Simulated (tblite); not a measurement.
**C$_{5}$H$_{15}$BN$_{2}$Si: geometry relaxation (part 4 of 4)**

C$_{5}$H$_{15}$BN$_{2}$Si, SMILES N[SiH2]NBC1CCCC1; GFN2-xTB geometry optimisation, gas phase (tblite 0.8.0). It belongs to a series of runs on one base structure; here: H on B replaced by cPent.

Geometry of the input (Å):
```
N  4.5839  0.0223  0.0852
Si 3.0855  -0.7084  -0.5976
N  1.7595  0.4331  -0.4357
B  0.6695  0.0069  0.5152
C  -0.7054  -0.4331  -0.1506
C  -1.7465  -0.4699  0.9564
C  -2.9812  -0.5713  0.0733
C  -2.7814  0.6837  -0.7613
C  -1.2781  0.6812  -1.0150
H  5.2522  0.1703  -0.7000
H  4.3934  0.8854  0.6257
H  2.8739  -1.9747  0.1270
H  3.3004  -0.9474  -2.0218
H  2.0412  1.4154  -0.2753
H  0.5475  0.6611  1.5156
H  -0.6403  -1.3827  -0.6858
H  -1.6099  -1.3277  1.6272
H  -1.6713  0.5066  1.4632
H  -2.8306  -1.4224  -0.5908
H  -3.9107  -0.5762  0.6492
H  -3.3573  0.5749  -1.6984
H  -3.0798  1.5947  -0.1883
H  -1.0416  0.5671  -2.0732
H  -0.8845  1.6310  -0.6034
```

Trajectory as extended XYZ, continued
```
24
Properties=species:S:1:pos:R:3:forces:R:3 step=84 energy=-741.36047
N     4.4199   -0.0227   -0.3869   -0.0020   0.0030   0.0040
Si    2.7804   -0.5411   -0.5357   -0.0070   0.0070  -0.0090
N     1.9212    0.6424    0.4134    0.0190   0.0120  -0.0060
B     0.5582    0.8360    0.6273    0.0120   0.0000  -0.0080
C    -0.5146   -0.1187   -0.0504   -0.0060   0.0000   0.0010
C    -1.6263   -0.6028    0.9005   -0.0070   0.0070   0.0040
C    -2.8694   -0.7063    0.0221    0.0000   0.0010   0.0070
C    -2.7592    0.5456   -0.8405    0.0000  -0.0030   0.0020
C    -1.2696    0.6206   -1.1910    0.0020   0.0000  -0.0030
H     5.1097   -0.4714   -0.9659   -0.0080  -0.0050   0.0060
H     4.8031    0.1270    0.5334    0.0020  -0.0090  -0.0040
H     2.4835   -1.8799   -0.0027    0.0000  -0.0050   0.0060
H     2.4729   -0.4442   -1.9627   -0.0030   0.0020   0.0030
H     2.5367    1.3282    0.8269    0.0010   0.0100   0.0030
H     0.2086    1.7457    1.2881    0.0030  -0.0130   0.0050
H    -0.0330   -0.9997   -0.4843    0.0010   0.0000   0.0010
H    -1.3663   -1.5454    1.3823   -0.0070   0.0070  -0.0120
H    -1.7998    0.1399    1.6815    0.0020  -0.0060   0.0080
H    -2.8162   -1.5995   -0.6037   -0.0020   0.0080   0.0050
H    -3.7925   -0.7414    0.6008   -0.0040  -0.0040  -0.0080
H    -3.3906    0.5102   -1.7284   -0.0010  -0.0150   0.0030
H    -3.0481    1.4175   -0.2513   -0.0040  -0.0040   0.0020
H    -1.0812    0.1243   -2.1435    0.0140   0.0100  -0.0070
H    -0.9392    1.6554   -1.2881   -0.0040  -0.0040  -0.0030
24
Properties=species:S:1:pos:R:3:forces:R:3 step=87 energy=-741.36073
N     4.4195   -0.0266   -0.3864    0.0010   0.0130   0.0000
Si    2.7785   -0.5386   -0.5358   -0.0030  -0.0030   0.0110
N     1.9226    0.6484    0.4115   -0.0080   0.0010   0.0010
B     0.5592    0.8377    0.6288    0.0050   0.0020  -0.0190
C    -0.5147   -0.1173   -0.0484    0.0080   0.0040  -0.0060
C    -1.6273   -0.6021    0.9013    0.0080   0.0000   0.0000
C    -2.8686   -0.7082    0.0216   -0.0020   0.0130  -0.0060
C    -2.7589    0.5435   -0.8405    0.0090   0.0120  -0.0130
C    -1.2692    0.6207   -1.1904    0.0100   0.0030  -0.0010
H     5.1055   -0.4748   -0.9697    0.0060  -0.0110  -0.0020
H     4.8071    0.1197    0.5324   -0.0040  -0.0100   0.0020
H     2.4768   -1.8759   -0.0007    0.0020  -0.0010   0.0020
H     2.4737   -0.4432   -1.9627   -0.0080   0.0050  -0.0100
H     2.5373    1.3342    0.8261    0.0040   0.0070  -0.0040
H     0.2094    1.7464    1.2899   -0.0010  -0.0050   0.0150
H    -0.0321   -0.9978   -0.4824   -0.0040  -0.0030   0.0060
H    -1.3672   -1.5446    1.3815    0.0030  -0.0150   0.0050
H    -1.8020    0.1386    1.6838   -0.0010   0.0030   0.0020
H    -2.8132   -1.6002   -0.6054    0.0020  -0.0030   0.0080
H    -3.7933   -0.7444    0.5972   -0.0080  -0.0060   0.0040
H    -3.3898    0.5075   -1.7285   -0.0060  -0.0110  -0.0040
H    -3.0482    1.4149   -0.2508   -0.0080   0.0000   0.0000
H    -1.0775    0.1262   -2.1436    0.0030   0.0020   0.0040
H    -0.9395    1.6556   -1.2877   -0.0090   0.0040   0.0050
24
Properties=species:S:1:pos:R:3:forces:R:3 step=91 energy=-741.36096
N     4.4210   -0.0263   -0.3874   -0.0020  -0.0050  -0.0050
Si    2.7789   -0.5367   -0.5353    0.0020   0.0030  -0.0100
N     1.9229    0.6522    0.4094    0.0050   0.0020  -0.0060
B     0.5595    0.8388    0.6274   -0.0020   0.0010   0.0120
C    -0.5146   -0.1173   -0.0473   -0.0040  -0.0010   0.0030
C    -1.6277   -0.6025    0.9024   -0.0020  -0.0020  -0.0010
C    -2.8692   -0.7072    0.0217    0.0030  -0.0080   0.0040
C    -2.7585    0.5432   -0.8424   -0.0070  -0.0080   0.0040
C    -1.2680    0.6217   -1.1894   -0.0060   0.0050   0.0020
H     5.1038   -0.4801   -0.9708    0.0020  -0.0010   0.0050
H     4.8101    0.1151    0.5317   -0.0040  -0.0060   0.0040
H     2.4737   -1.8730    0.0008    0.0050   0.0030   0.0010
H     2.4780   -0.4431   -1.9643   -0.0090   0.0030   0.0100
H     2.5365    1.3404    0.8223    0.0000  -0.0030  -0.0090
H     0.2101    1.7444    1.2935   -0.0050  -0.0020   0.0050
H    -0.0333   -0.9987   -0.4804    0.0010  -0.0010  -0.0020
H    -1.3691   -1.5471    1.3806    0.0030   0.0050  -0.0030
H    -1.8026    0.1364    1.6869    0.0040   0.0000  -0.0070
H    -2.8134   -1.6001   -0.6039    0.0050  -0.0040   0.0030
H    -3.7951   -0.7447    0.5960    0.0080   0.0060   0.0010
H    -3.3895    0.5022   -1.7302    0.0050   0.0020  -0.0060
H    -3.0512    1.4142   -0.2537   -0.0020   0.0030  -0.0110
H    -1.0730    0.1302   -2.1432    0.0000  -0.0010   0.0020
H    -0.9410    1.6577   -1.2832    0.0010   0.0080   0.0030
24
Properties=species:S:1:pos:R:3:forces:R:3 step=94 energy=-741.36116
N     4.4219   -0.0290   -0.3875   -0.0090  -0.0010   0.0030
Si    2.7785   -0.5349   -0.5355   -0.0090   0.0120  -0.0030
N     1.9224    0.6571    0.4053    0.0090  -0.0010   0.0040
B     0.5591    0.8392    0.6283    0.0010   0.0000   0.0090
C    -0.5144   -0.1173   -0.0465   -0.0060   0.0010   0.0000
C    -1.6272   -0.6025    0.9030   -0.0050   0.0050   0.0010
C    -2.8679   -0.7080    0.0218    0.0010  -0.0040  -0.0030
C    -2.7587    0.5418   -0.8436    0.0070  -0.0030   0.0000
C    -1.2674    0.6238   -1.1882    0.0020  -0.0020   0.0040
H     5.1015   -0.4852   -0.9725    0.0120   0.0000   0.0090
H     4.8109    0.1078    0.5325   -0.0010  -0.0080  -0.0080
H     2.4720   -1.8695    0.0030    0.0020  -0.0030   0.0020
H     2.4753   -0.4403   -1.9632   -0.0070   0.0000  -0.0050
H     2.5359    1.3463    0.8165   -0.0020  -0.0040  -0.0080
H     0.2077    1.7414    1.2978    0.0010   0.0010   0.0030
H    -0.0347   -0.9999   -0.4792    0.0050   0.0090  -0.0090
H    -1.3682   -1.5472    1.3810    0.0010   0.0100   0.0000
H    -1.8018    0.1369    1.6868   -0.0010   0.0000   0.0010
H    -2.8092   -1.6015   -0.6024   -0.0030  -0.0060  -0.0060
H    -3.7947   -0.7463    0.5944    0.0050   0.0050   0.0070
H    -3.3882    0.4987   -1.7327    0.0100  -0.0010   0.0010
H    -3.0536    1.4139   -0.2573   -0.0050  -0.0060  -0.0080
H    -1.0692    0.1336   -2.1423   -0.0040   0.0120   0.0050
H    -0.9419    1.6611   -1.2786   -0.0050  -0.0150   0.0010
24
Properties=species:S:1:pos:R:3:forces:R:3 step=97 energy=-741.36135
N     4.4217   -0.0325   -0.3884    0.0020  -0.0010   0.0010
Si    2.7762   -0.5321   -0.5366   -0.0030  -0.0060   0.0040
N     1.9233    0.6626    0.4029   -0.0140  -0.0060   0.0100
B     0.5602    0.8414    0.6315   -0.0040  -0.0020  -0.0020
C    -0.5140   -0.1149   -0.0447    0.0080   0.0020   0.0010
C    -1.6273   -0.6020    0.9032    0.0060   0.0030  -0.0020
C    -2.8666   -0.7104    0.0207    0.0010   0.0050  -0.0010
C    -2.7583    0.5392   -0.8452    0.0030   0.0000  -0.0030
C    -1.2669    0.6251   -1.1869    0.0030  -0.0050   0.0030
H     5.1006   -0.4894   -0.9737    0.0020  -0.0020  -0.0030
H     4.8119    0.0969    0.5320   -0.0060   0.0000   0.0030
H     2.4666   -1.8647    0.0058    0.0030  -0.0010  -0.0050
H     2.4702   -0.4373   -1.9630   -0.0030  -0.0020  -0.0150
H     2.5386    1.3512    0.8120   -0.0020   0.0070   0.0010
H     0.2080    1.7404    1.3049    0.0060   0.0020   0.0010
H    -0.0334   -0.9966   -0.4785    0.0040   0.0080  -0.0030
H    -1.3667   -1.5463    1.3805    0.0030   0.0030   0.0080
H    -1.8037    0.1365    1.6872   -0.0030   0.0040   0.0030
H    -2.8061   -1.6053   -0.6017   -0.0070   0.0060  -0.0040
H    -3.7935   -0.7476    0.5932    0.0030  -0.0040   0.0030
H    -3.3856    0.4951   -1.7355    0.0060  -0.0070  -0.0040
H    -3.0563    1.4114   -0.2609   -0.0080  -0.0070   0.0020
H    -1.0664    0.1360   -2.1407    0.0010   0.0050  -0.0040
H    -0.9442    1.6630   -1.2772    0.0010  -0.0030   0.0060
24
Properties=species:S:1:pos:R:3:forces:R:3 step=100 energy=-741.36147
N     4.4219   -0.0330   -0.3893   -0.0040  -0.0100   0.0000
Si    2.7753   -0.5310   -0.5374    0.0000  -0.0020  -0.0110
N     1.9223    0.6637    0.4026    0.0070  -0.0040  -0.0020
B     0.5595    0.8418    0.6331    0.0070   0.0010   0.0010
C    -0.5136   -0.1142   -0.0437   -0.0010   0.0010   0.0000
C    -1.6268   -0.6015    0.9037   -0.0010  -0.0030   0.0020
C    -2.8660   -0.7106    0.0206    0.0000  -0.0040   0.0050
C    -2.7580    0.5380   -0.8464   -0.0060  -0.0020   0.0010
C    -1.2663    0.6257   -1.1855   -0.0010   0.0070  -0.0040
H     5.1008   -0.4923   -0.9732   -0.0080   0.0030   0.0000
H     4.8107    0.0922    0.5324   -0.0040   0.0040   0.0050
H     2.4662   -1.8633    0.0062    0.0010   0.0010  -0.0070
H     2.4692   -0.4372   -1.9651    0.0010  -0.0020   0.0060
H     2.5379    1.3546    0.8076   -0.0050   0.0010   0.0050
H     0.2088    1.7393    1.3090    0.0010   0.0040  -0.0010
H    -0.0324   -0.9948   -0.4787    0.0050   0.0000   0.0020
H    -1.3660   -1.5455    1.3813    0.0020   0.0000   0.0060
H    -1.8041    0.1367    1.6882   -0.0020   0.0020  -0.0060
H    -2.8059   -1.6056   -0.6018   -0.0030   0.0040   0.0010
H    -3.7924   -0.7480    0.5937   -0.0010  -0.0020   0.0010
H    -3.3831    0.4916   -1.7381    0.0020  -0.0080  -0.0080
H    -3.0599    1.4101   -0.2641   -0.0030  -0.0010   0.0040
H    -1.0645    0.1393   -2.1403    0.0050  -0.0020  -0.0040
H    -0.9452    1.6638   -1.2738    0.0060   0.0120   0.0040
24
Properties=species:S:1:pos:R:3:forces:R:3 step=103 energy=-741.36156
N     4.4212   -0.0359   -0.3889   -0.0050   0.0020   0.0030
Si    2.7740   -0.5303   -0.5389   -0.0010   0.0020   0.0030
N     1.9221    0.6651    0.4015    0.0070   0.0030  -0.0030
B     0.5597    0.8421    0.6341    0.0020   0.0020   0.0020
C    -0.5131   -0.1136   -0.0430   -0.0010   0.0010  -0.0010
C    -1.6262   -0.6012    0.9042   -0.0020   0.0010   0.0000
C    -2.8650   -0.7114    0.0209   -0.0010  -0.0010  -0.0030
C    -2.7580    0.5367   -0.8473    0.0040   0.0000  -0.0010
C    -1.2657    0.6271   -1.1848    0.0010   0.0050   0.0020
H     5.0993   -0.4945   -0.9739    0.0000   0.0000  -0.0010
H     4.8095    0.0881    0.5333   -0.0040   0.0020  -0.0020
H     2.4654   -1.8619    0.0059   -0.0050  -0.0050  -0.0070
H     2.4673   -0.4366   -1.9661    0.0020  -0.0010   0.0010
H     2.5363    1.3583    0.8048    0.0030  -0.0080   0.0030
H     0.2092    1.7385    1.3121    0.0020   0.0030  -0.0040
H    -0.0313   -0.9935   -0.4787    0.0010  -0.0020   0.0040
H    -1.3647   -1.5443    1.3835    0.0000   0.0010   0.0010
H    -1.8046    0.1377    1.6877    0.0000   0.0030  -0.0050
H    -2.8049   -1.6057   -0.6019    0.0010  -0.0090   0.0010
H    -3.7915   -0.7494    0.5938   -0.0030   0.0000   0.0010
H    -3.3805    0.4876   -1.7409   -0.0010  -0.0050   0.0040
H    -3.0630    1.4084   -0.2658   -0.0010  -0.0010  -0.0050
H    -1.0619    0.1424   -2.1404    0.0020   0.0060   0.0070
H    -0.9452    1.6660   -1.2702   -0.0020   0.0020   0.0010
```

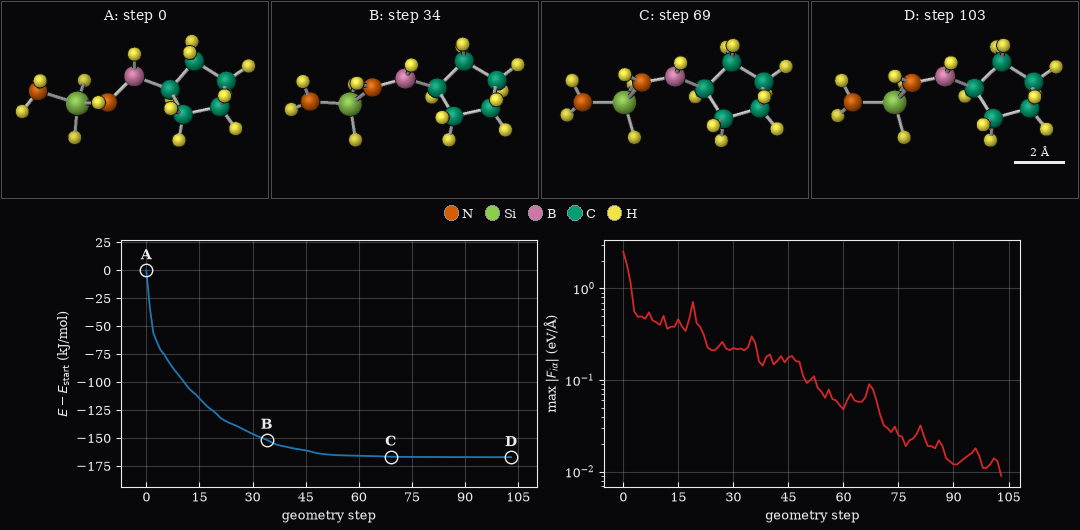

Frames of the relaxation (ball-and-stick view, seen at a tilt) above the curves, on which the letters mark them (steps are counted from 0).

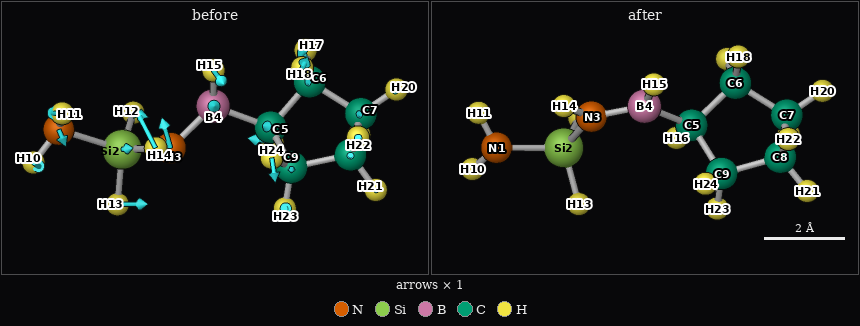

Before (left) and after (right) the relaxation, at one scale (ball-and-stick view, seen at a tilt). The teal arrows give the displacements, at true length. The energy falls by 167.0 kJ/mol in 103 geometry steps. The largest force component goes from 2.5 to 0.009 eV/Å. The largest move after the best rigid fit is that of H14, 1.19 Å. Largest moves by element: H 1.19 Å, N 0.89 Å, B 0.85 Å, C 0.39 Å, Si 0.37 Å. Among the contacts that change: N3–B4 1.508 → 1.393 Å, N1–Si2 1.801 → 1.726 Å, N1–H10 1.042 → 1.006 Å, C5–C9 1.522 → 1.555 Å. Among the angles that change: Si2–N3–B4 114.8° → 130.9°, Si2–N1–H10 107.8° → 117.5°, N1–Si2–H12 106.3° → 115.3°. (Atoms are counted from 1 in the order of the input.)

Results in brief

- outcome: converged
- total energy: −741.3616 eV
- wall time: 1.1 s
- peak memory: 0.18 GiB

Hardware used: one thread of Arm Neoverse V1. The host was shared with other jobs.
